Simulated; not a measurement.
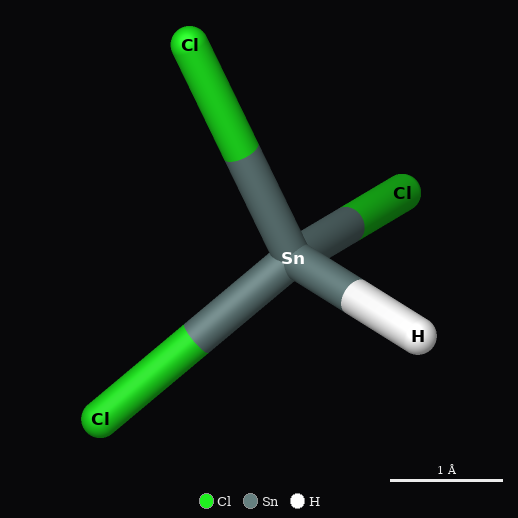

The structure as it stands in the input.

Input:

```yaml
crystal:
  periodic: [false, false, false]
  atoms:
    - {symbol: Cl, position_ang: [0.354594, -0.960537, 1.997736]}
    - {symbol: Sn, position_ang: [0.153019, -0.023634, -0.093069]}
    - {symbol: Cl, position_ang: [-0.522362, 2.156418, 0.191810]}
    - {symbol: Cl, position_ang: [-1.541548, -1.132284, -1.183608]}
    - {symbol: H, position_ang: [1.606197, -0.113762, -0.954269]}
basis:
  gaussian: {orbitals: def2-SVP}
hamiltonian: {xc: {name: BLYP}}
md: {timestep: 1 fs, n_steps: 30, ensemble: nvt_nose_hoover, temperature: 700, initial_velocities: maxwell_boltzmann, seed: 21}
```

Command:

```sh
dft run in.yaml --threads 4 --pin off --events-out ev --progress --plain --max-ram 10444MiB
```

Output (its end):

```
mean field -43405.02472982 eV, -1595.1052378383 hartree, gradient 5.9e-5 eV, S^2 0.000000; 1 other end points of the search recorded, 0 dependent functions left out
the calculation of the forces begins
reference -43405.02506745 eV, -1595.1052502460 hartree; 37, 37 occupied and 48, 48 virtual orbitals, 934 factors
md step    30: t =    30.00 fs  T =   733.5 K  F+E_penalty+E_count = -43405.02472982 eV  E_kin = 0.284448 eV  conserved = -43404.74214809 eV  (25 SCF iters)
Total energy: -43405.02506745 eV, -1595.1052502460 hartree
Atom 0 at     0.401273    -0.954073     2.134487 Å, force    -0.011371     0.103296    -0.583719 eV/Å
Atom 1 at     0.196534    -0.063209    -0.106423 Å, force    -0.781434     0.768092     0.256720 eV/Å
Atom 2 at    -0.605620     2.260113     0.205366 Å, force     0.429749    -0.944218    -0.148171 eV/Å
Atom 3 at    -1.653554    -1.110907    -1.288075 Å, force     0.613950     0.154513     0.330728 eV/Å
Atom 4 at     1.707012    -0.079054    -0.993698 Å, force    -0.250894    -0.081682     0.144442 eV/Å
Dipole moment:     0.444635    -0.140650    -0.233935 e Å
```

The calculation finished and met its thresholds.

A run of the calculation behind this (5 atoms in its input) took 18 s of wall time on 4 threads of Arm Neoverse V2. The host was shared, and the program was a development build.
